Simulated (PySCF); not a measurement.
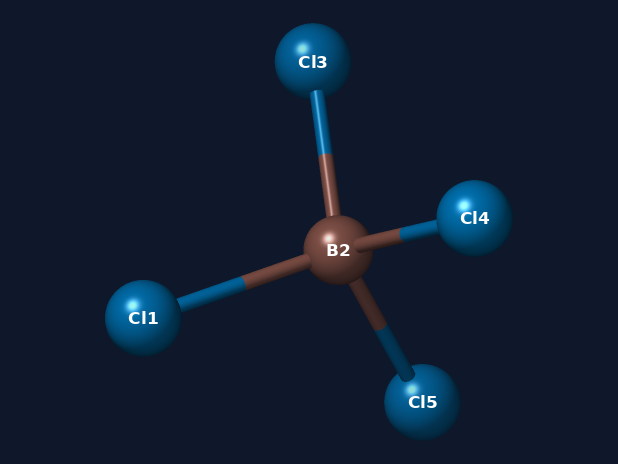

The species has charge −1 and is a spin singlet. The computed structure is the end point of a GFN2-xTB optimisation. No frequency run is at hand to confirm it as a minimum. Electric field gradients from the ground-state density, B3LYP/pcJ-1 (PySCF 2.14.0), non-relativistic apart from any core potentials.

Give the largest field-gradient component, the quadrupole coupling constant and the asymmetry for 35Cl at Cl1 (Q = −81.7 mb).

```csv
atom,V_zz (a.u.),e²qQ/h (MHz),η
Cl1,2.412,−46.3,0.00
```

The geometry is semi-empirical. Around B such bond lengths and angles can be off by a tenth of an ångström or more and by several degrees, and values that hang on the shape move with them.

Cost: the B3LYP/pcJ-1 indirect spin-spin coupling run behind this (5 atoms in its input) took 12 s on one thread (processor not recorded).
